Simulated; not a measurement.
## Molecular dynamics, with input and output: C2H7ClGe (part 5 of 5)

The same run, continued: C2H7ClGe; RHF/def2-SVP. It belongs to a series of runs on one base structure; here: dynamics from the start.

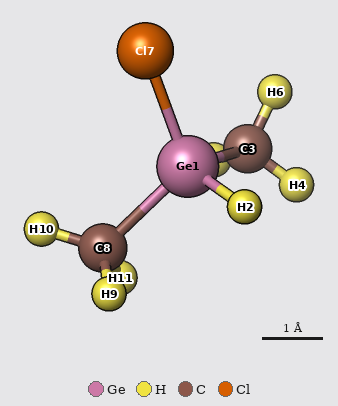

Fig. 1: The geometry at step 151 of the log (ball-and-stick view, seen at a tilt; atoms are numbered from 1 in the order of the input).

Trajectory as extended XYZ, continued:
```
11
Properties=species:S:1:pos:R:3:forces:R:3 step=136 time_fs=68.0 energy=-71136.87166 temperature=534.6
Ge    0.0066   -0.0961    0.1269    2.0990  -3.5604  -1.2240
H    -0.0749   -0.5375    1.6078    0.3436   0.6598  -0.0730
C     1.8594    0.0203   -0.8400   -0.9460  -0.6899   4.6128
H     2.4914   -0.7161   -0.2182   -0.3600   1.7636  -1.0346
H     1.6800   -0.4558   -1.7370   -0.3047  -0.6847  -2.4231
H     2.1752    1.0618   -0.9171    0.4779  -0.4275   0.0481
Cl   -0.9274    1.7169   -0.2015   -1.2813   1.8661  -0.2384
C    -0.7902   -1.7503   -0.7642    1.4587   1.4918  -2.2902
H    -1.3751   -2.2964   -0.0787    0.1028  -1.4626   1.1980
H    -1.5402   -1.5370   -1.5184   -0.0895   0.6610  -0.4184
H     0.0420   -2.2729   -1.3873   -1.5005   0.3830   1.8429
11
Properties=species:S:1:pos:R:3:forces:R:3 step=139 time_fs=69.5 energy=-71136.87616 temperature=562.8
Ge    0.0085   -0.1013    0.1254    2.0120  -3.2276  -1.5602
H    -0.0170   -0.5647    1.5937    0.2488   0.6838   0.0526
C     1.8589    0.0326   -0.8323   -0.3464  -1.2547   3.7732
H     2.5197   -0.7156   -0.1812   -0.9207   2.2234  -1.5089
H     1.7352   -0.4519   -1.7688   -0.1146  -0.0853  -1.1434
H     2.1920    1.0875   -0.9001    0.2257  -0.9503   0.1021
Cl   -0.9297    1.7236   -0.2035   -1.1319   1.5786  -0.1123
C    -0.8030   -1.7505   -0.7605    1.0502   1.3252  -2.2503
H    -1.3783   -2.2853   -0.0447    0.3873  -1.3382   0.9407
H    -1.5819   -1.5673   -1.5058    0.1628   0.6868  -0.2229
H     0.0308   -2.2669   -1.3934   -1.5732   0.3582   1.9294
11
Properties=species:S:1:pos:R:3:forces:R:3 step=141 time_fs=70.5 energy=-71137.05319 temperature=731.9
Ge    0.0102   -0.1054    0.1240    1.9288  -2.9502  -1.7567
H     0.0255   -0.5750    1.5846    0.1801   0.6737   0.1465
C     1.8582    0.0398   -0.8231   -0.2535  -1.6496   2.2496
H     2.5285   -0.6890   -0.1736   -0.9340   2.0248  -1.4340
H     1.7709   -0.4513   -1.8064   -0.0338   0.5498   0.2778
H     2.2064    1.0943   -0.8873    0.0736  -1.0133   0.1128
Cl   -0.9317    1.7288   -0.2049   -1.0205   1.3629  -0.0353
C    -0.8106   -1.7493   -0.7603   -0.0285   1.0908  -1.3480
H    -1.3763   -2.2942   -0.0097    0.8200  -0.8196   0.2454
H    -1.6087   -1.5796   -1.5002    0.3585   0.6405   0.0001
H     0.0042   -2.2585   -1.3744   -1.0907   0.0903   1.5417
11
Properties=species:S:1:pos:R:3:forces:R:3 step=144 time_fs=72.0 energy=-71137.27525 temperature=951.0
Ge    0.0132   -0.1123    0.1215    1.7844  -2.4891  -1.9650
H     0.0933   -0.5785    1.5737    0.0696   0.6318   0.2622
C     1.8566    0.0483   -0.8060   -0.5463  -1.5048  -0.0451
H     2.5262   -0.6138   -0.1865   -0.3241   0.9525  -0.6723
H     1.8245   -0.4393   -1.8555   -0.1359   1.0753   1.7689
H     2.2294    1.0870   -0.8659   -0.1062  -0.6453   0.0859
Cl   -0.9352    1.7373   -0.2070   -0.8449   1.0171   0.0666
C    -0.8226   -1.7458   -0.7616   -2.1169   1.1652   0.7737
H    -1.3575   -2.3207    0.0457    1.2095   0.0316  -0.8098
H    -1.6426   -1.5870   -1.4911    0.5363   0.5292   0.2643
H    -0.0528   -2.2457   -1.3201    0.4745  -0.7635   0.2707
11
Properties=species:S:1:pos:R:3:forces:R:3 step=146 time_fs=73.0 energy=-71137.28616 temperature=976.3
Ge    0.0155   -0.1174    0.1195    1.6990  -2.1745  -2.0210
H     0.1400   -0.5733    1.5693   -0.0113   0.5947   0.2980
C     1.8550    0.0526   -0.7943   -1.2370  -0.7877  -1.4650
H     2.5200   -0.5502   -0.2043    0.6205  -0.2876   0.3341
H     1.8593   -0.4190   -1.8694   -0.2787   1.0840   2.1487
H     2.2439    1.0738   -0.8503   -0.1934  -0.1488   0.0456
Cl   -0.9379    1.7435   -0.2084   -0.7267   0.7813   0.1234
C    -0.8325   -1.7422   -0.7620   -3.2081   1.4858   2.1611
H    -1.3309   -2.3394    0.0749    1.1321   0.4417  -1.2137
H    -1.6593   -1.5855   -1.4822    0.5149   0.4445   0.3076
H    -0.0878   -2.2450   -1.2784    1.6888  -1.4334  -0.7187
11
Properties=species:S:1:pos:R:3:forces:R:3 step=149 time_fs=74.5 energy=-71137.28361 temperature=986.0
Ge    0.0194   -0.1256    0.1160    1.6094  -1.7100  -1.9557
H     0.2102   -0.5548    1.5679   -0.1474   0.5352   0.2637
C     1.8505    0.0580   -0.7790   -2.3424   0.4362  -2.7026
H     2.5253   -0.4632   -0.2217    2.0777  -1.9697   1.8058
H     1.9063   -0.3697   -1.8524   -0.4839   0.6857   1.8197
H     2.2621    1.0530   -0.8262   -0.3124   0.6949  -0.0083
Cl   -0.9423    1.7531   -0.2105   -0.5546   0.4376   0.1905
C    -0.8523   -1.7346   -0.7592   -2.5810   1.2541   2.8306
H    -1.2714   -2.3592    0.0971    0.5547   0.6941  -1.2046
H    -1.6759   -1.5754   -1.4636    0.2322   0.3210   0.1340
H    -0.1095   -2.2699   -1.2293    1.9477  -1.3791  -1.1732
11
Properties=species:S:1:pos:R:3:forces:R:3 step=151 time_fs=75.5 energy=-71137.41256 temperature=1091.0
Ge    0.0223   -0.1314    0.1133    1.5619  -1.4056  -1.8210
H     0.2554   -0.5359    1.5702   -0.2478   0.4932   0.1842
C     1.8453    0.0619   -0.7714   -1.8878   0.6099  -1.8614
H     2.5513   -0.4261   -0.2141    1.8383  -1.9951   1.7327
H     1.9322   -0.3280   -1.8188   -0.5534   0.1741   0.9258
H     2.2707    1.0462   -0.8101   -0.4280   1.0580  -0.0013
Cl   -0.9455    1.7597   -0.2119   -0.4472   0.2231   0.2235
C    -0.8682   -1.7283   -0.7545   -0.6125   0.4380   2.2489
H    -1.2243   -2.3644    0.0975   -0.0268   0.5828  -0.7963
H    -1.6838   -1.5647   -1.4492   -0.0703   0.2449  -0.0819
H    -0.1009   -2.3032   -1.2102    0.8735  -0.4233  -0.7534
11
Properties=species:S:1:pos:R:3:forces:R:3 step=154 time_fs=77.0 energy=-71137.41031 temperature=1065.1
Ge    0.0270   -0.1404    0.1089    1.4718  -0.9562  -1.5259
H     0.3181   -0.4991    1.5766   -0.4054   0.4204   0.0150
C     1.8352    0.0686   -0.7622    0.3876   0.5538   1.4988
H     2.6182   -0.4037   -0.1751   -0.1853  -0.8689   0.2998
H     1.9611   -0.2647   -1.7569   -0.4391  -0.8072  -1.2940
H     2.2752    1.0548   -0.7858   -0.7015   0.9820   0.0934
Cl   -0.9504    1.7696   -0.2138   -0.2979  -0.0738   0.2555
C    -0.8923   -1.7184   -0.7444    2.3086  -0.5061   0.9047
H    -1.1563   -2.3630    0.0860   -0.9169   0.0456   0.2192
H    -1.6976   -1.5446   -1.4299   -0.4206   0.1192  -0.3079
H    -0.0761   -2.3570   -1.1937   -0.8013   1.0912  -0.1586
11
Properties=species:S:1:pos:R:3:forces:R:3 step=156 time_fs=78.0 energy=-71137.19186 temperature=858.1
Ge    0.0304   -0.1464    0.1057    1.3822  -0.6570  -1.2928
H     0.3549   -0.4697    1.5812   -0.5070   0.3604  -0.0981
C     1.8286    0.0735   -0.7550    1.7197   0.7413   3.3236
H     2.6632   -0.4010   -0.1437   -1.3842  -0.2129  -0.5532
H     1.9748   -0.2312   -1.7282   -0.2742  -1.2575  -2.4846
H     2.2702    1.0723   -0.7689   -0.9020   0.6051   0.1679
Cl   -0.9537    1.7761   -0.2149   -0.2052  -0.2552   0.2648
C    -0.9062   -1.7122   -0.7367    3.3374  -0.6610   0.1001
H    -1.1211   -2.3607    0.0795   -1.3503  -0.3490   0.8547
H    -1.7111   -1.5298   -1.4205   -0.4247   0.0128  -0.2562
H    -0.0671   -2.3816   -1.1855   -1.3918   1.6730  -0.0262
11
Properties=species:S:1:pos:R:3:forces:R:3 step=159 time_fs=79.5 energy=-71137.05023 temperature=702.9
Ge    0.0356   -0.1555    0.1007    1.1848  -0.2006  -0.9327
H     0.3998   -0.4203    1.5860   -0.6371   0.2491  -0.2132
C     1.8217    0.0819   -0.7396    2.9454   0.7071   3.0563
H     2.7032   -0.3998   -0.1084   -2.2315   0.2878  -1.1599
H     1.9901   -0.2037   -1.7288   -0.2889  -1.0580  -1.8877
H     2.2465    1.1075   -0.7409   -1.0712  -0.0331   0.2122
Cl   -0.9587    1.7856   -0.2165   -0.0774  -0.4993   0.2628
C    -0.9218   -1.7041   -0.7253    3.4110  -0.7324  -0.4029
H    -1.0939   -2.3638    0.0858   -1.6022  -0.4404   1.0778
H    -1.7380   -1.5080   -1.4103   -0.0972  -0.1568   0.0990
H    -0.0787   -2.3878   -1.1741   -1.5357   1.8764  -0.1116
11
Properties=species:S:1:pos:R:3:forces:R:3 step=161 time_fs=80.5 energy=-71137.16611 temperature=774.4
Ge    0.0392   -0.1615    0.0973    1.0184   0.1072  -0.7167
H     0.4217   -0.3849    1.5868   -0.6992   0.1629  -0.2345
C     1.8199    0.0882   -0.7264    3.2533   0.4335   1.4687
H     2.7040   -0.3963   -0.0983   -2.2490   0.3742  -1.1897
H     1.9968   -0.1987   -1.7528   -0.4657  -0.5613  -0.3975
H     2.2186    1.1310   -0.7201   -1.0402  -0.3260   0.1869
Cl   -0.9620    1.7916   -0.2174   -0.0008  -0.6413   0.2529
C    -0.9285   -1.6996   -0.7182    2.7215  -0.8205  -0.1037
H    -1.0947   -2.3709    0.1024   -1.5263  -0.0936   0.6731
H    -1.7572   -1.4955   -1.4031    0.1893  -0.2332   0.3756
H    -0.1043   -2.3698   -1.1678   -1.2011   1.5981  -0.3151
11
Properties=species:S:1:pos:R:3:forces:R:3 step=164 time_fs=82.0 energy=-71137.39343 temperature=914.2
Ge    0.0448   -0.1703    0.0921    0.7567   0.5608  -0.4712
H     0.4413   -0.3305    1.5839   -0.7453   0.0260  -0.1786
C     1.8221    0.0979   -0.7054    2.5707   0.1583  -0.9525
H     2.6667   -0.3849   -0.1036   -1.4661   0.1340  -0.6986
H     1.9978   -0.1999   -1.7909   -0.6304   0.0933   1.4207
H     2.1598    1.1593   -0.6866   -0.7787  -0.4464   0.1052
Cl   -0.9669    1.8001   -0.2186    0.1003  -0.8215   0.2280
C    -0.9347   -1.6941   -0.7077    0.9022  -0.5798   1.0448
H    -1.1222   -2.3815    0.1366   -1.1508   0.5810  -0.2274
H    -1.7813   -1.4812   -1.3853    0.4608  -0.2285   0.6235
H    -0.1607   -2.3174   -1.1654   -0.0194   0.5229  -0.8940
11
Properties=species:S:1:pos:R:3:forces:R:3 step=166 time_fs=83.0 energy=-71137.45797 temperature=923.6
Ge    0.0485   -0.1758    0.0887    0.5947   0.8449  -0.3620
H     0.4453   -0.2948    1.5798   -0.7442  -0.0635  -0.0941
C     1.8261    0.1043   -0.6924    1.2406   0.2792  -2.2855
H     2.6244   -0.3757   -0.1160   -0.3327  -0.3465   0.0477
H     1.9913   -0.2004   -1.8013   -0.6063   0.3523   1.9587
H     2.1122    1.1726   -0.6635   -0.5000  -0.3350   0.0545
Cl   -0.9700    1.8054   -0.2194    0.1578  -0.9189   0.2051
C    -0.9376   -1.6911   -0.7001   -0.4968  -0.0883   1.9792
H    -1.1541   -2.3825    0.1574   -0.7892   0.8627  -0.7133
H    -1.7918   -1.4746   -1.3667    0.4540  -0.1327   0.6178
H    -0.1990   -2.2758   -1.1736    1.0223  -0.4541  -1.4080
```

This output came from the following input.

The input:
```yaml
crystal:
  periodic: [false, false, false]
  atoms:
    - { symbol: Ge, position_ang: [0.086942, -0.147118, 0.10214] }
    - { symbol: H, position_ang: [0.195517, -0.29754, 1.622801] }
    - { symbol: C, position_ang: [1.836458, 0.074822, -0.729048] }
    - { symbol: H, position_ang: [2.445523, -0.817834, -0.571426] }
    - { symbol: H, position_ang: [1.727624, 0.236866, -1.802078] }
    - { symbol: H, position_ang: [2.35788, 0.931122, -0.300909] }
    - { symbol: Cl, position_ang: [-1.022018, 1.712934, -0.23051] }
    - { symbol: C, position_ang: [-0.960204, -1.586158, -0.693835] }
    - { symbol: H, position_ang: [-1.951576, -1.633125, -0.242826] }
    - { symbol: H, position_ang: [-1.075025, -1.421879, -1.765901] }
    - { symbol: H, position_ang: [-0.46202, -2.545689, -0.539707] }
basis:
  gaussian: { orbitals: def2-SVP }
hamiltonian:
  xc: hf
md:
  timestep: 0.5
  n_steps: 166
  ensemble: nvt_nose_hoover
  temperature: 400.0
  initial_velocities: maxwell_boltzmann
  seed: 634995
  nose_hoover: { tau: 20.0, chain_length: 1 }
```

Command:
```bash
dft run input.yaml --threads 2 --pin off --max-ram 3072MiB --backend cpu --events-out ev --progress --plain --runs-dir out
```

Summary:

| quantity | value |
| --- | --- |
| outcome | finished |
| mean temperature over the second half | 631 K |
| trajectory | 166 steps, 83 fs |
| ensemble | nvt_nose_hoover |
| temperature in the input | 400.0 K |
| time step | 0.5 fs |
| potential energy (last step) | −71137.4580 eV |
| mean-field energy (last step) | −71137.4580 eV |
| largest force (length of the vector) (last step) | 2.615 eV/Å |
| hardware | 2 threads of Arm Neoverse V1, 24 GiB of memory available, shared host |
| wall time | 5.3 min (CPU time 10 min) |
| peak memory | 0.26 GiB |

So short a trajectory is not equilibrated. The mean temperature stays far from the 400 K of the thermostat over the second half: the run isn't equilibrated.
